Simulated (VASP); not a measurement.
**Molecular dynamics of H (part 1 of 5)**

System: H (disordered cell, 12 atoms in the cell).
Method: Kohn-Sham DFT of a periodic cell, PBE with D3(BJ), VASP PAW PBE potentials, recommended, no spin polarisation (VASP 6.6.1).

It belongs to a series of runs on one base structure; here: dynamics from the start.

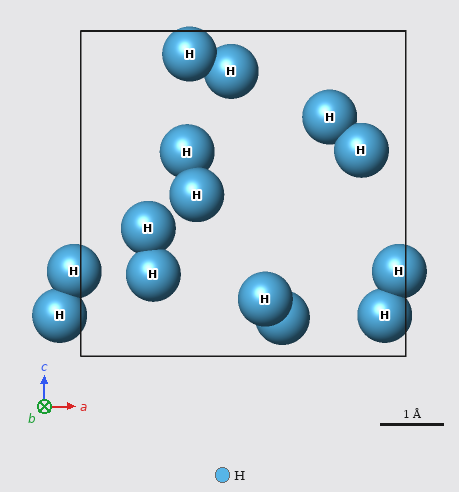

The starting structure (spheres-only view of the cell of the calculation, along the b axis).

### INCAR
```
SYSTEM = H
PREC = Accurate
ENCUT = 520
EDIFF = 1E-5
ISMEAR = -1
SIGMA = 0.05
LREAL = .False.
LASPH = .True.
NELM = 80
ALGO = Fast
ISIF = 2
LWAVE = .False.
LCHARG = .False.
GGA = PE
IVDW = 12
IBRION = 0
NSW = 40
POTIM = 0.5
TEBEG = 700.0
TEEND = 700.0
ISYM = 0
NELMIN = 4
RANDOM_SEED = 524831 0 0
MDALGO = 3
LANGEVIN_GAMMA = 20
```

### KPOINTS
```
regular mesh
0
Gamma
  1 1 1
  0 0 0
```

### POSCAR
```
H
1.0
    5.2414830000      0.0000000000      0.0000000000
    0.0000000000      5.2414830000      0.0000000000
    0.0000000000      0.0000000000      5.2414830000
H
12
Direct
    0.7655150300      0.1468343900      0.7351953400
    0.8632365200      0.1256023800      0.6329872100
    0.2076616400      0.0918877300      0.3930723400
    0.2230745800      0.0828699700      0.2515518500
    0.3347352200      0.8274368200      0.9290833500
    0.4624591400      0.8633573300      0.8755374000
    0.3271982300      0.5405550400      0.6287028200
    0.3566942300      0.4951880700      0.4964022100
    0.9798317900      0.6928085400      0.2606979400
    0.9347647600      0.6999981100      0.1250904700
    0.5675544500      0.2834799900      0.1753032400
    0.6200030200      0.4044334300      0.1186090200
```

Run on 1 thread of Intel Xeon (Granite Rapids), 128 GiB of memory available, shared host.

Command:
```bash
cat potpaw_PBE.64/H/POTCAR > POTCAR
mpirun -np 1 vasp_gam > vasp.out
```

### OSZICAR
```
N       E                     dE             d eps       ncg     rms          rms(c)
DAV:   1     0.313645437874E+02    0.31365E+02   -0.39653E+03    26   0.610E+02
DAV:   2    -0.376629798704E+02   -0.69028E+02   -0.65429E+02    34   0.124E+02
DAV:   3    -0.436380683638E+02   -0.59751E+01   -0.59674E+01    36   0.429E+01
DAV:   4    -0.436928342474E+02   -0.54766E-01   -0.54763E-01    26   0.501E+00
DAV:   5    -0.436930890181E+02   -0.25477E-03   -0.25476E-03    44   0.351E-01    0.108E+01
RMM:   6    -0.414359348339E+02    0.22572E+01   -0.73680E-01    26   0.443E+00    0.607E+00
RMM:   7    -0.403182945451E+02    0.11176E+01   -0.22328E+00    27   0.828E+00    0.764E-01
RMM:   8    -0.403613188160E+02   -0.43024E-01   -0.10071E-01    26   0.218E+00    0.650E-01
RMM:   9    -0.403474761074E+02    0.13843E-01   -0.29784E-02    26   0.116E+00    0.685E-02
RMM:  10    -0.403478704530E+02   -0.39435E-03   -0.30253E-03    26   0.469E-01    0.323E-02
RMM:  11    -0.403479327925E+02   -0.62340E-04   -0.41839E-04    26   0.186E-01    0.118E-02
RMM:  12    -0.403479348278E+02   -0.20352E-05   -0.54002E-05    26   0.676E-02
      1 T=   724. E= -.39450260E+02 F= -.40572709E+02 E0= -.40572709E+02  EK= 0.11224E+01 SP= 0.00E+00 SK= 0.00E+00
       N       E                     dE             d eps       ncg     rms          rms(c)
DAV:   1    -0.403163278383E+02    0.31605E-01   -0.18940E+00    26   0.105E+01    0.444E-01
RMM:   2    -0.403175877456E+02   -0.12599E-02   -0.34961E-02    26   0.146E+00    0.301E-01
RMM:   3    -0.403165120513E+02    0.10757E-02   -0.36427E-03    26   0.432E-01    0.394E-02
RMM:   4    -0.403165569875E+02   -0.44936E-04   -0.44138E-04    26   0.161E-01    0.137E-02
RMM:   5    -0.403165686595E+02   -0.11672E-04   -0.52175E-05    23   0.582E-02    0.913E-03
RMM:   6    -0.403165691141E+02   -0.45456E-06   -0.11505E-05    21   0.270E-02
      2 T=   723. E= -.39421891E+02 F= -.40542780E+02 E0= -.40542780E+02  EK= 0.11209E+01 SP= 0.00E+00 SK= 0.00E+00
       N       E                     dE             d eps       ncg     rms          rms(c)
DAV:   1    -0.402397714837E+02    0.76797E-01   -0.91184E-02    36   0.257E+00    0.850E-02
RMM:   2    -0.402403408542E+02   -0.56937E-03   -0.62647E-03    26   0.638E-01    0.482E-02
RMM:   3    -0.402404013166E+02   -0.60462E-04   -0.55154E-04    26   0.206E-01    0.271E-02
RMM:   4    -0.402404096649E+02   -0.83484E-05   -0.85341E-05    26   0.817E-02
      3 T=   662. E= -.39442469E+02 F= -.40469659E+02 E0= -.40469659E+02  EK= 0.10272E+01 SP= 0.00E+00 SK= 0.00E+00
       N       E                     dE             d eps       ncg     rms          rms(c)
DAV:   1    -0.401694777412E+02    0.70924E-01   -0.96332E-02    36   0.242E+00    0.107E-01
RMM:   2    -0.401698941830E+02   -0.41644E-03   -0.55813E-03    26   0.594E-01    0.639E-02
RMM:   3    -0.401699111096E+02   -0.16927E-04   -0.55403E-04    26   0.196E-01    0.254E-02
RMM:   4    -0.401699139507E+02   -0.28410E-05   -0.82838E-05    26   0.752E-02
      4 T=   615. E= -.39448398E+02 F= -.40402319E+02 E0= -.40402319E+02  EK= 0.95392E+00 SP= 0.00E+00 SK= 0.00E+00
       N       E                     dE             d eps       ncg     rms          rms(c)
DAV:   1    -0.401351755602E+02    0.34736E-01   -0.10272E-01    26   0.235E+00    0.105E-01
RMM:   2    -0.401355859572E+02   -0.41040E-03   -0.55651E-03    26   0.561E-01    0.676E-02
RMM:   3    -0.401356035553E+02   -0.17598E-04   -0.60764E-04    26   0.197E-01    0.248E-02
RMM:   4    -0.401356050529E+02   -0.14976E-05   -0.81266E-05    26   0.717E-02
      5 T=   571. E= -.39483369E+02 F= -.40369470E+02 E0= -.40369470E+02  EK= 0.88610E+00 SP= 0.00E+00 SK= 0.00E+00
       N       E                     dE             d eps       ncg     rms          rms(c)
DAV:   1    -0.401454317041E+02   -0.98281E-02   -0.79281E-02    36   0.196E+00    0.836E-02
RMM:   2    -0.401458459740E+02   -0.41427E-03   -0.50269E-03    26   0.539E-01    0.567E-02
RMM:   3    -0.401458681226E+02   -0.22149E-04   -0.47231E-04    26   0.180E-01    0.290E-02
RMM:   4    -0.401458617657E+02    0.63569E-05   -0.63306E-05    26   0.639E-02
      6 T=   571. E= -.39493273E+02 F= -.40379741E+02 E0= -.40379741E+02  EK= 0.88647E+00 SP= 0.00E+00 SK= 0.00E+00
       N       E                     dE             d eps       ncg     rms          rms(c)
DAV:   1    -0.402048341625E+02   -0.58966E-01   -0.11072E-01    36   0.242E+00    0.879E-02
RMM:   2    -0.402057048312E+02   -0.87067E-03   -0.94802E-03    26   0.736E-01    0.663E-02
RMM:   3    -0.402057640073E+02   -0.59176E-04   -0.80171E-04    26   0.238E-01    0.470E-02
RMM:   4    -0.402057449739E+02    0.19033E-04   -0.11419E-04    26   0.868E-02    0.148E-02
RMM:   5    -0.402057464087E+02   -0.14348E-05   -0.26692E-05    22   0.401E-02
      7 T=   645. E= -.39437815E+02 F= -.40437768E+02 E0= -.40437768E+02  EK= 0.99995E+00 SP= 0.00E+00 SK= 0.00E+00
       N       E                     dE             d eps       ncg     rms          rms(c)
DAV:   1    -0.402651396551E+02   -0.59395E-01   -0.11510E-01    36   0.237E+00    0.880E-02
RMM:   2    -0.402659832092E+02   -0.84355E-03   -0.91247E-03    26   0.778E-01    0.643E-02
RMM:   3    -0.402660263330E+02   -0.43124E-04   -0.63093E-04    26   0.232E-01    0.482E-02
RMM:   4    -0.402659966652E+02    0.29668E-04   -0.88274E-05    26   0.822E-02    0.105E-02
RMM:   5    -0.402659984919E+02   -0.18267E-05   -0.18734E-05    22   0.357E-02
      8 T=   687. E= -.39429298E+02 F= -.40495267E+02 E0= -.40495267E+02  EK= 0.10660E+01 SP= 0.00E+00 SK= 0.00E+00
       N       E                     dE             d eps       ncg     rms          rms(c)
DAV:   1    -0.402933397450E+02   -0.27343E-01   -0.74901E-02    26   0.191E+00    0.655E-02
RMM:   2    -0.402939708467E+02   -0.63110E-03   -0.66531E-03    26   0.687E-01    0.412E-02
RMM:   3    -0.402940228697E+02   -0.52023E-04   -0.50893E-04    26   0.211E-01    0.313E-02
RMM:   4    -0.402940203145E+02    0.25552E-05   -0.64094E-05    26   0.774E-02
      9 T=   699. E= -.39437928E+02 F= -.40521490E+02 E0= -.40521490E+02  EK= 0.10836E+01 SP= 0.00E+00 SK= 0.00E+00
       N       E                     dE             d eps       ncg     rms          rms(c)
DAV:   1    -0.402825687764E+02    0.11454E-01   -0.88401E-02    26   0.220E+00    0.936E-02
RMM:   2    -0.402834640661E+02   -0.89529E-03   -0.98434E-03    26   0.826E-01    0.533E-02
RMM:   3    -0.402835363896E+02   -0.72323E-04   -0.73174E-04    26   0.248E-01    0.370E-02
RMM:   4    -0.402835330659E+02    0.33238E-05   -0.93543E-05    26   0.925E-02
     10 T=   712. E= -.39406421E+02 F= -.40510606E+02 E0= -.40510606E+02  EK= 0.11042E+01 SP= 0.00E+00 SK= 0.00E+00
       N       E                     dE             d eps       ncg     rms          rms(c)
DAV:   1    -0.402368467147E+02    0.46690E-01   -0.10070E-01    36   0.231E+00    0.102E-01
RMM:   2    -0.402377121213E+02   -0.86541E-03   -0.98291E-03    26   0.788E-01    0.646E-02
RMM:   3    -0.402377700440E+02   -0.57923E-04   -0.79784E-04    26   0.256E-01    0.396E-02
RMM:   4    -0.402377645765E+02    0.54675E-05   -0.11590E-04    26   0.963E-02    0.106E-02
RMM:   5    -0.402377667090E+02   -0.21325E-05   -0.20900E-05    21   0.393E-02
     11 T=   718. E= -.39352949E+02 F= -.40465970E+02 E0= -.40465970E+02  EK= 0.11130E+01 SP= 0.00E+00 SK= 0.00E+00
       N       E                     dE             d eps       ncg     rms          rms(c)
DAV:   1    -0.401591779158E+02    0.78587E-01   -0.89345E-02    26   0.227E+00    0.855E-02
RMM:   2    -0.401598978675E+02   -0.71995E-03   -0.79192E-03    26   0.726E-01    0.478E-02
RMM:   3    -0.401599829359E+02   -0.85068E-04   -0.72320E-04    26   0.237E-01    0.325E-02
RMM:   4    -0.401599842597E+02   -0.13237E-05   -0.79480E-05    26   0.817E-02
     12 T=   710. E= -.39289469E+02 F= -.40390156E+02 E0= -.40390156E+02  EK= 0.11007E+01 SP= 0.00E+00 SK= 0.00E+00
       N       E                     dE             d eps       ncg     rms          rms(c)
DAV:   1    -0.401017692308E+02    0.58214E-01   -0.12899E-01    26   0.262E+00    0.143E-01
RMM:   2    -0.401023309829E+02   -0.56175E-03   -0.83476E-03    26   0.716E-01    0.861E-02
RMM:   3    -0.401023424931E+02   -0.11510E-04   -0.88547E-04    26   0.245E-01    0.315E-02
RMM:   4    -0.401023454779E+02   -0.29848E-05   -0.11663E-04    26   0.871E-02    0.113E-02
RMM:   5    -0.401023466167E+02   -0.11389E-05   -0.20032E-05    21   0.351E-02
     13 T=   720. E= -.39216556E+02 F= -.40333637E+02 E0= -.40333637E+02  EK= 0.11171E+01 SP= 0.00E+00 SK= 0.00E+00
       N       E                     dE             d eps       ncg     rms          rms(c)
DAV:   1    -0.401058099975E+02   -0.34645E-02   -0.14272E-01    36   0.264E+00    0.153E-01
RMM:   2    -0.401061116726E+02   -0.30168E-03   -0.61791E-03    26   0.615E-01    0.908E-02
RMM:   3    -0.401060642961E+02    0.47377E-04   -0.64397E-04    26   0.214E-01    0.250E-02
RMM:   4    -0.401060672972E+02   -0.30011E-05   -0.82316E-05    25   0.788E-02
     14 T=   742. E= -.39186693E+02 F= -.40337752E+02 E0= -.40337752E+02  EK= 0.11511E+01 SP= 0.00E+00 SK= 0.00E+00
       N       E                     dE             d eps       ncg     rms          rms(c)
DAV:   1    -0.401576838302E+02   -0.51620E-01   -0.98911E-02    26   0.220E+00    0.921E-02
RMM:   2    -0.401581732397E+02   -0.48941E-03   -0.58004E-03    26   0.663E-01    0.594E-02
RMM:   3    -0.401581885560E+02   -0.15316E-04   -0.45646E-04    26   0.199E-01    0.294E-02
RMM:   4    -0.401581878816E+02    0.67436E-06   -0.77811E-05    26   0.797E-02
     15 T=   787. E= -.39167134E+02 F= -.40388154E+02 E0= -.40388154E+02  EK= 0.12210E+01 SP= 0.00E+00 SK= 0.00E+00
       N       E                     dE             d eps       ncg     rms          rms(c)
DAV:   1    -0.402215785994E+02   -0.63390E-01   -0.10664E-01    31   0.232E+00    0.943E-02
RMM:   2    -0.402224158916E+02   -0.83729E-03   -0.91730E-03    26   0.759E-01    0.639E-02
RMM:   3    -0.402224526481E+02   -0.36756E-04   -0.62312E-04    26   0.228E-01    0.416E-02
RMM:   4    -0.402224402282E+02    0.12420E-04   -0.99733E-05    26   0.865E-02    0.100E-02
RMM:   5    -0.402224419758E+02   -0.17476E-05   -0.18423E-05    21   0.361E-02
     16 T=   869. E= -.39100995E+02 F= -.40449639E+02 E0= -.40449639E+02  EK= 0.13486E+01 SP= 0.00E+00 SK= 0.00E+00
       N       E                     dE             d eps       ncg     rms          rms(c)
DAV:   1    -0.402533142251E+02   -0.30874E-01   -0.12068E-01    26   0.267E+00    0.985E-02
RMM:   2    -0.402546510286E+02   -0.13368E-02   -0.14129E-02    26   0.909E-01    0.682E-02
RMM:   3    -0.402547343947E+02   -0.83366E-04   -0.91403E-04    26   0.271E-01    0.536E-02
RMM:   4    -0.402547147565E+02    0.19638E-04   -0.12856E-04    26   0.995E-02    0.157E-02
RMM:   5    -0.402547167537E+02   -0.19971E-05   -0.27916E-05    22   0.430E-02
     17 T=   913. E= -.39064289E+02 F= -.40480499E+02 E0= -.40480499E+02  EK= 0.14162E+01 SP= 0.00E+00 SK= 0.00E+00
       N       E                     dE             d eps       ncg     rms          rms(c)
DAV:   1    -0.402371107730E+02    0.17604E-01   -0.12601E-01    36   0.260E+00    0.106E-01
RMM:   2    -0.402380023645E+02   -0.89159E-03   -0.10145E-02    26   0.819E-01    0.641E-02
RMM:   3    -0.402380523796E+02   -0.50015E-04   -0.71582E-04    26   0.253E-01    0.396E-02
RMM:   4    -0.402380486812E+02    0.36984E-05   -0.11273E-04    26   0.988E-02    0.101E-02
RMM:   5    -0.402380504259E+02   -0.17447E-05   -0.16897E-05    21   0.374E-02
     18 T=   895. E= -.39076272E+02 F= -.40464866E+02 E0= -.40464866E+02  EK= 0.13886E+01 SP= 0.00E+00 SK= 0.00E+00
       N       E                     dE             d eps       ncg     rms          rms(c)
DAV:   1    -0.401716281216E+02    0.66421E-01   -0.94063E-02    26   0.217E+00    0.703E-02
RMM:   2    -0.401723275375E+02   -0.69942E-03   -0.73532E-03    26   0.719E-01    0.346E-02
RMM:   3    -0.401723916669E+02   -0.64129E-04   -0.52570E-04    26   0.220E-01    0.259E-02
RMM:   4    -0.401723974282E+02   -0.57613E-05   -0.66361E-05    25   0.820E-02
     19 T=   810. E= -.39145983E+02 F= -.40401744E+02 E0= -.40401744E+02  EK= 0.12558E+01 SP= 0.00E+00 SK= 0.00E+00
       N       E                     dE             d eps       ncg     rms          rms(c)
DAV:   1    -0.400894912193E+02    0.82900E-01   -0.11591E-01    26   0.223E+00    0.839E-02
RMM:   2    -0.400902174161E+02   -0.72620E-03   -0.79979E-03    26   0.691E-01    0.499E-02
RMM:   3    -0.400902915276E+02   -0.74112E-04   -0.70708E-04    26   0.230E-01    0.361E-02
RMM:   4    -0.400902839429E+02    0.75847E-05   -0.80115E-05    26   0.795E-02
     20 T=   721. E= -.39204502E+02 F= -.40322198E+02 E0= -.40322198E+02  EK= 0.11177E+01 SP= 0.00E+00 SK= 0.00E+00
       N       E                     dE             d eps       ncg     rms          rms(c)
DAV:   1    -0.400192029578E+02    0.71089E-01   -0.11846E-01    26   0.226E+00    0.101E-01
RMM:   2    -0.400196523619E+02   -0.44940E-03   -0.57065E-03    26   0.619E-01    0.554E-02
RMM:   3    -0.400196882499E+02   -0.35888E-04   -0.52816E-04    26   0.202E-01    0.257E-02
RMM:   4    -0.400196890415E+02   -0.79169E-06   -0.63871E-05    26   0.721E-02
     21 T=   664. E= -.39224288E+02 F= -.40253741E+02 E0= -.40253741E+02  EK= 0.10295E+01 SP= 0.00E+00 SK= 0.00E+00
       N       E                     dE             d eps       ncg     rms          rms(c)
DAV:   1    -0.400162070044E+02    0.34812E-02   -0.12772E-01    31   0.229E+00    0.104E-01
RMM:   2    -0.400167111623E+02   -0.50416E-03   -0.63274E-03    26   0.594E-01    0.685E-02
RMM:   3    -0.400167268315E+02   -0.15669E-04   -0.58636E-04    26   0.201E-01    0.340E-02
RMM:   4    -0.400167189191E+02    0.79124E-05   -0.78418E-05    26   0.723E-02
     22 T=   669. E= -.39212710E+02 F= -.40250639E+02 E0= -.40250639E+02  EK= 0.10379E+01 SP= 0.00E+00 SK= 0.00E+00
       N       E                     dE             d eps       ncg     rms          rms(c)
DAV:   1    -0.400797559262E+02   -0.63029E-01   -0.10780E-01    26   0.217E+00    0.806E-02
RMM:   2    -0.400805216697E+02   -0.76574E-03   -0.82938E-03    26   0.687E-01    0.568E-02
RMM:   3    -0.400805863852E+02   -0.64716E-04   -0.68767E-04    26   0.223E-01    0.434E-02
RMM:   4    -0.400805716122E+02    0.14773E-04   -0.78858E-05    26   0.759E-02    0.182E-02
RMM:   5    -0.400805720372E+02   -0.42493E-06   -0.26308E-05    23   0.386E-02
     23 T=   715. E= -.39202617E+02 F= -.40311825E+02 E0= -.40311825E+02  EK= 0.11092E+01 SP= 0.00E+00 SK= 0.00E+00
       N       E                     dE             d eps       ncg     rms          rms(c)
DAV:   1    -0.401515256396E+02   -0.70954E-01   -0.11797E-01    36   0.245E+00    0.976E-02
RMM:   2    -0.401525240223E+02   -0.99838E-03   -0.10880E-02    26   0.767E-01    0.645E-02
RMM:   3    -0.401526068084E+02   -0.82786E-04   -0.88610E-04    26   0.250E-01    0.483E-02
RMM:   4    -0.401525884151E+02    0.18393E-04   -0.97656E-05    26   0.832E-02    0.182E-02
RMM:   5    -0.401525886887E+02   -0.27358E-06   -0.28993E-05    22   0.396E-02
     24 T=   760. E= -.39201994E+02 F= -.40381091E+02 E0= -.40381091E+02  EK= 0.11791E+01 SP= 0.00E+00 SK= 0.00E+00
       N       E                     dE             d eps       ncg     rms          rms(c)
DAV:   1    -0.401903950165E+02   -0.37807E-01   -0.95644E-02    26   0.226E+00    0.838E-02
RMM:   2    -0.401912583256E+02   -0.86331E-03   -0.92402E-03    26   0.757E-01    0.499E-02
RMM:   3    -0.401913419530E+02   -0.83627E-04   -0.74102E-04    26   0.238E-01    0.409E-02
RMM:   4    -0.401913329596E+02    0.89934E-05   -0.68791E-05    26   0.792E-02
     25 T=   801. E= -.39175509E+02 F= -.40417733E+02 E0= -.40417733E+02  EK= 0.12422E+01 SP= 0.00E+00 SK= 0.00E+00
       N       E                     dE             d eps       ncg     rms          rms(c)
DAV:   1    -0.401904133191E+02    0.92863E-03   -0.10188E-01    26   0.255E+00    0.102E-01
RMM:   2    -0.401914503950E+02   -0.10371E-02   -0.11288E-02    26   0.835E-01    0.609E-02
RMM:   3    -0.401915376351E+02   -0.87240E-04   -0.89245E-04    26   0.261E-01    0.438E-02
RMM:   4    -0.401915330825E+02    0.45526E-05   -0.98882E-05    26   0.915E-02
     26 T=   833. E= -.39124759E+02 F= -.40416942E+02 E0= -.40416942E+02  EK= 0.12922E+01 SP= 0.00E+00 SK= 0.00E+00
       N       E                     dE             d eps       ncg     rms          rms(c)
DAV:   1    -0.401335765204E+02    0.57961E-01   -0.88087E-02    36   0.227E+00    0.748E-02
RMM:   2    -0.401345178087E+02   -0.94129E-03   -0.97562E-03    26   0.771E-01    0.469E-02
RMM:   3    -0.401346035085E+02   -0.85700E-04   -0.72290E-04    26   0.241E-01    0.417E-02
RMM:   4    -0.401345978684E+02    0.56401E-05   -0.74734E-05    26   0.837E-02
```

Timing: the PBE+D3(BJ) dynamics run behind this (12 atoms in its input) took 84 s (wall time) on one MPI rank of Intel Xeon 6975P-C (Granite Rapids). The machine was shared with other jobs, which can slow a run.
